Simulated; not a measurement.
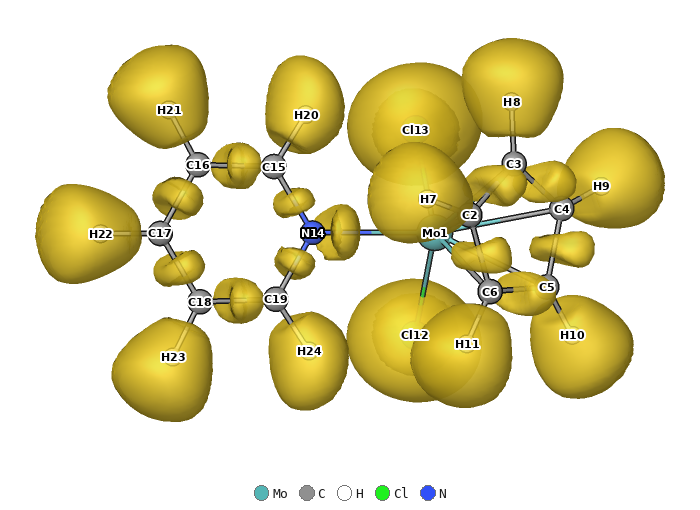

Figure. C10H10Cl2MoN (MoCpCl2(py)) (quartet). Isosurface of the ELF at 0.8 (yellow), seen across its widest extent. Only the valence region is drawn (cores and ρ < 0.01 e/Å³ removed).

Geometry: r2SCAN-D4/def2-SVP; core potentials replace the inner electrons of Mo.

All numbers below come from UKS PBE0-D4/def2-TZVP.

```xyz
24

Mo    0.6437    1.2279    0.2445
C    -0.1443    0.2551    2.2145
C    -0.4266    1.6492    2.2827
C     0.8241    2.3481    2.2882
C     1.8673    1.3800    2.2317
C     1.2772    0.0807    2.1918
H    -0.8860   -0.5454    2.1833
H    -1.4154    2.1082    2.2997
H     0.9517    3.4310    2.3053
H     2.9352    1.5951    2.1826
H     1.8141   -0.8680    2.1524
Cl    2.6097    1.2023   -1.1005
Cl   -0.5795    2.8721   -0.9723
N    -0.2123   -0.3193   -1.0406
C    -1.5138   -0.2806   -1.4015
C    -2.1171   -1.3193   -2.1048
C    -1.3553   -2.4372   -2.4558
C    -0.0047   -2.4648   -2.0985
C     0.5325   -1.3884   -1.3981
H    -2.0535    0.6314   -1.1292
H    -3.1723   -1.2408   -2.3776
H    -1.8039   -3.2682   -3.0075
H     0.6383   -3.3072   -2.3655
H     1.5909   -1.3419   -1.1248
```

Question: Where are the electrons localised?

Answer: At this value the surface marks out nine regions between bonded C–C atoms (shared pairs), two regions between bonded C–N atoms (shared pairs), ten regions around hydrogen nuclei, one lobe of the valence shell of N pointing towards Mo (polar bonds) and two regions wrapped around Cl (the valence shell of each). Profiles from the grid: C–N (1.35 Å): the ELF peaks at about 0.90 between the atoms; localised, covalent bonding. C–C (1.39 Å): the ELF peaks at about 0.95 between the atoms; a covalent bond.

Run time: the PBE0-D4/def2-TZVP single point behind this (24 atoms in its input) took 15 s of wall time on one NVIDIA H100 GPU, with 2 threads of AMD EPYC 7R13. Launch command: `dft run in.yaml --threads 2 --pin off --events-out ev --progress --plain --max-ram 32768MiB --backend cuda --devices 0, --max-vram 18GiB`. The host and GPU were shared with other jobs. The program was a development build.
